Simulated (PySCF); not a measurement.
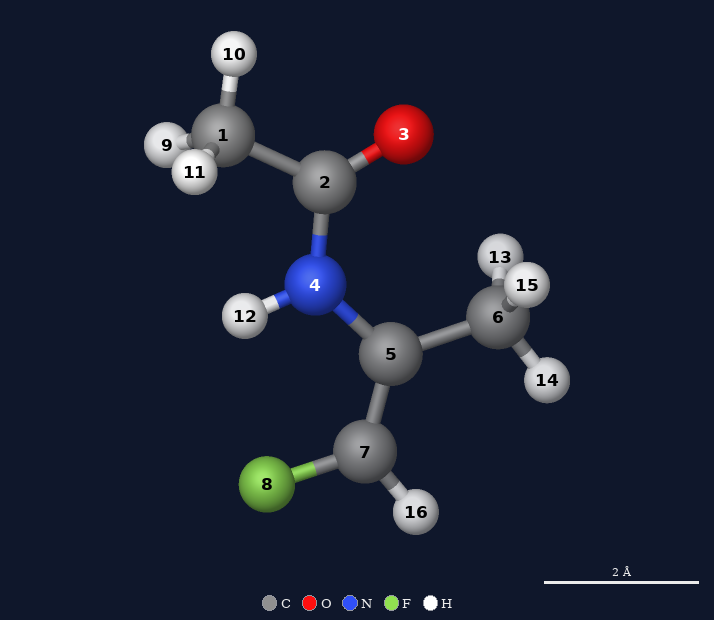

The view is orthographic, and the bar gives the scale. Geometry: an end point of a reaction path computed with GFN2-xTB.

Give an XYZ file in the frame of the picture: x to the right, y up, z towards the viewer, origin at the mean of the atomic positions.

```xyz
16
C5H8FNO
C   -1.67   1.87   0.76
C   -0.35   1.26   0.35
O    0.69   1.89   0.28
N   -0.47  -0.07   0.08
C    0.52  -0.98  -0.32
C    1.92  -0.50  -0.51
C    0.18  -2.25  -0.54
F   -1.10  -2.68  -0.37
H   -2.40   1.75  -0.03
H   -1.53   2.93   0.95
H   -2.04   1.39   1.66
H   -1.39  -0.48   0.18
H    1.95   0.29  -1.25
H    2.56  -1.32  -0.82
H    2.29  -0.08   0.42
H    0.84  -3.04  -0.85
```

The PBE0/pcSseg-1 NMR shielding run behind this (16 atoms in its input) took 45 s (wall time) on one thread of Arm Neoverse N1, with a peak memory of 0.8 GiB. The host was shared with other jobs.
